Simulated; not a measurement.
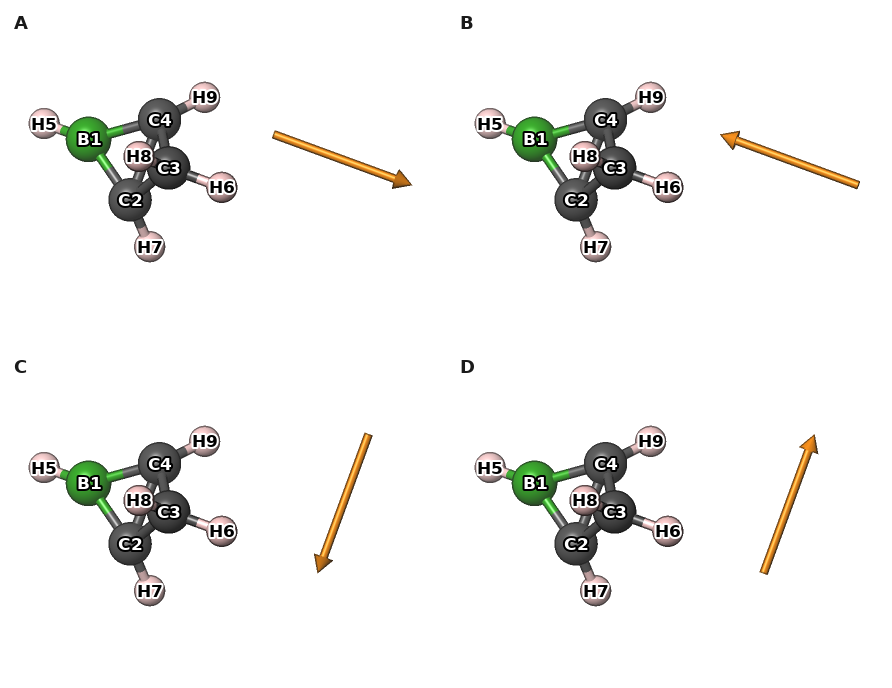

The same molecule four times, each with an arrow. The computed structure is the end point of a PBE-D4/def2-SVP optimisation. No frequency run is at hand to confirm it as a minimum. Properties computed with RKS PBE-D4/def2-SVP.

**Which arrow points along the dipole moment, from the negative to the positive end?**

A. The dipole moment is 1.26 D; it points from the side of H5 to the side of H6 (the outermost atoms at the two ends).

Run time: the run behind this (9 atoms in its input) needed 21 s (wall time) on 2 threads of Arm Neoverse V1. The host was shared with other jobs. The program was a development build.
